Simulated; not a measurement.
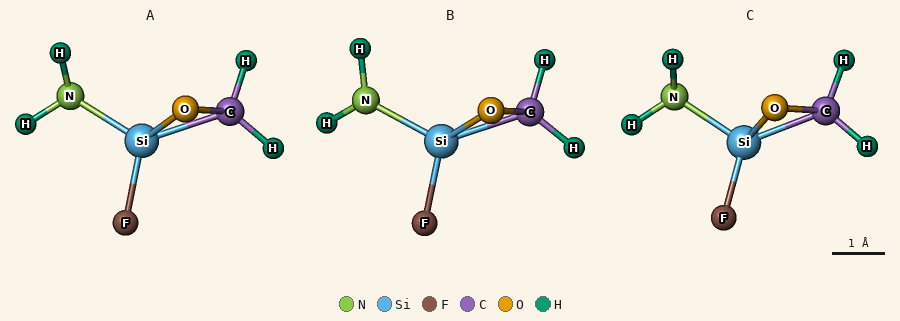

3 geometries from one relaxation of CH4FNOSi (coarse preliminary run), in shuffled order. The picture is a ball-and-stick view, seen face on.

The start comes from a force field.

All numbers below come from an electronic-structure code, RKS PBE-D4/def2-SVP. (force threshold 0.03 eV/Å; at most 200 steps)

> Put them in the order of the run, from the start to the converged end.

C, A, B. They are steps 0, 2, 10, at +1.161 eV, +0.094 eV relative to the last. After 9 accepted moves (10 points after the start) the energy has fallen by 1.161 eV. The largest force component goes from 3.5 to 0.024 eV/Å. The line search rejected the trial step at point 5 of the run, counted from 0. An H atom moves most after the best rigid fit: 0.48 Å. Largest moves by element: H 0.48 Å, Si 0.41 Å, O 0.40 Å, N 0.38 Å, F 0.15 Å, C 0.10 Å. Some distances before and after: C–O 1.440 → 1.535 Å, C–Si 1.742 → 1.815 Å, H–N 1.081 → 1.020 Å, N–Si 1.639 → 1.701 Å. Among the angles between lasting bonds that change: Si–N–H 105.8° → 122.2°, N–Si–O 102.0° → 118.1°, F–Si–O 103.8° → 119.9°. Cost: 11 s on 2 threads of Intel Xeon 6975P-C, on a shared host.
